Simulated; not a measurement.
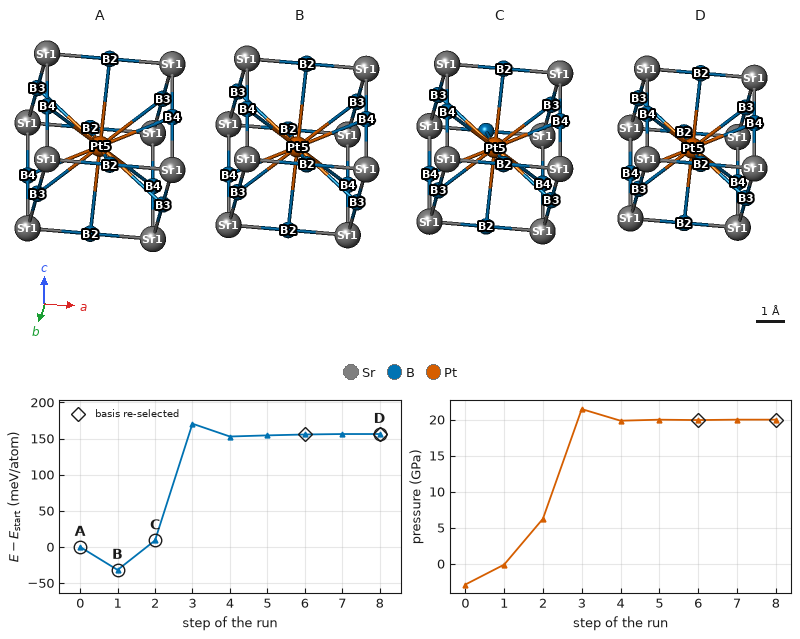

Frames of a relaxation of crystalline SrB3Pt (a generated structure, set up in Pm-3m), marked on the history of the run. The picture is a ball-and-stick view of the cell of the calculation, seen from a free direction.

The run lets cell and atoms move.

Computed with Kohn-Sham DFT of a periodic cell, PBEsol, built-in PAW.

Input
```yaml
crystal:
  lattice:
    - [4.54056, 0.0, 0.0]
    - [0.0, 4.54056, 0.0]
    - [0.0, 0.0, 4.54056]
  atoms:
    - { symbol: Sr, position: [0.0, 0.0, 0.0] }
    - { symbol: B, position: [0.5, 0.0, 0.0] }
    - { symbol: B, position: [0.0, 0.5, 0.0] }
    - { symbol: B, position: [0.0, 0.0, 0.5] }
    - { symbol: Pt, position: [0.5, 0.5, 0.5] }
hamiltonian:
  xc: pbesol
  pseudopotentials: { kind: paw }
kpoints:
  mp_grid: { grid: [5, 5, 5] }
scf:
  occupations: { method: fermi_dirac, width: 0.05 }
output:
  forces: true
  stress: true
  eigenvalues: true
relax:
  f_tol: 0.01
  max_steps: 40
  cell: { stress_tol: 0.05, p_target: 20.0 }
```

Run as
```bash
dft run input.yaml --threads 2 --pin off --max-ram 5632MiB --backend cpu --events-out ev --progress --plain --runs-dir out
```

Q: Describe the path.

A: No atom moves by more than 0.005 Å relative to the cell. Cell: a = b = c 4.541 → 3.890 Å (−14.3 %). Volume −37.1 %. Some distances before and after: B2–Pt5 3.211 → 2.751 Å, Sr1–B2 2.270 → 1.945 Å. The space group stays Pm-3m (No. 221). Over 6 accepted moves (8 points after the start) the energy rises by 156 meV per atom. With the target pressure of 20 GPa, the enthalpy E + pV changes by −711 meV per atom. All forces vanish by symmetry, so only the cell relaxes. Pressure: −2.87 GPa at the start and 20.00 GPa at the end. At 2 points the geometry stayed and the basis and grid were re-selected for the new cell (energy shift of 1.2 meV per atom at most each time). From step 0 to 1: volume −13.9 %, energy −31.8 meV per atom. From step 1 to 2: volume −14.6 %, energy +40.8 meV per atom. From step 2 to 8: volume −14.5 %, energy +147 meV per atom.

```
step  E − E(0), meV/atom  pressure, GPa  volume, Å³/atom                      note
   0                0.00          -2.87           18.722                          
   1              -31.81          -0.11           16.115                          
   2                9.02           6.25           13.763                          
   3              170.62          21.47           11.651                          
   4              152.87          19.85           11.789                          
   5              154.44          20.00           11.776                          
   6              155.69          19.94           11.776  same geometry, new basis
   7              156.32          20.00           11.771                          
   8              156.32          20.00           11.771  same geometry, new basis
```

Run time: the PBEsol cell relaxation behind this (5 atoms in its input) needed 7 s of wall time on 2 threads of Arm Neoverse V2, with a peak memory of 0.35 GiB. The host was shared, and the program was a development build.
